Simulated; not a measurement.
# V_S in MgS: formation energy and charge states

An S vacancy (V_S) in MgS (F4̄3m), in a supercell of 54 atoms. The energies are PBEsol results of an electronic-structure code, at geometries from LDA. Formation energies are given under S-rich conditions. The solid line is the lowest formation energy, dotted lines continue each charge state, and the slope is the charge.

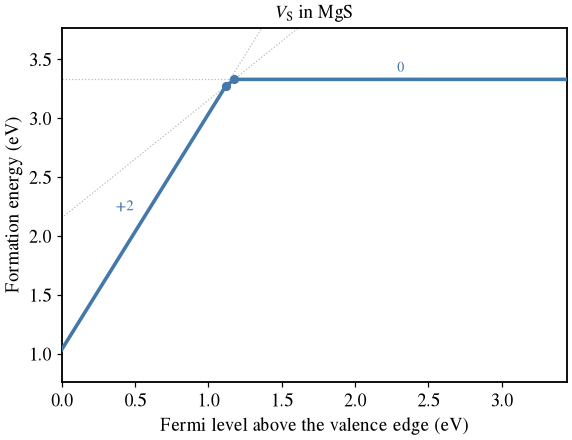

As the Fermi level rises through the gap, the lowest state goes +2 → +1 → 0. The transition levels are ε(+2/+1) = 1.12 eV and ε(+1/0) = 1.18 eV, counted from the valence edge. The range of +1 is narrower than the shift that the finite-size corrections give these levels, so it is uncertain.

Charge states from +2 to −1 were run. In charge state −1 carriers would sit in a band of the host, so it is left out. The corrections for finite cell size reach 0.74 eV. The gap of 3.45 eV is that of PBEsol, which is as a rule too small; with a hybrid functional levels can move by an eV or more too. Whether MgS takes this structure at room conditions isn't tested here. Compounds other than the host aren't considered in these limits.

Unless a measurement is named, the values are calculated.

Measured cost of this study's runs, whether or not they are used above, all on 4 threads of Arm Neoverse V2, shared host:

| run | level | formula | atoms | charge | k-mesh | cutoff | wall time |
| --- | --- | --- | --- | --- | --- | --- | --- |
| SCF and fields at the nuclei, from a saved state | PBEsol, spin-polarised | Mg27S26 | 53 | -1 | 1×1×1 | 420 eV | 22 s |
| SCF, from a saved state | PBEsol | Mg27S26 | 53 | 0 | 1×1×1 | 420 eV | 9.1 s |
| SCF and fields at the nuclei, from a saved state | PBEsol, spin-polarised | Mg27S26 | 53 | +1 | 1×1×1 | 420 eV | 24 s |
| SCF, from a saved state | PBEsol | Mg27S26 | 53 | +2 | 1×1×1 | 420 eV | 10 s |
| SCF | PBEsol | MgS | 54 | 0 | 1×1×1 | 420 eV | 8.1 s |
| place-levels (post-processing) | PBEsol | Mg27S26 | 53 | 0 | – | – | 1.5 s |

Each time is that of one step. Some steps read the files of earlier runs, which need not all be listed here.
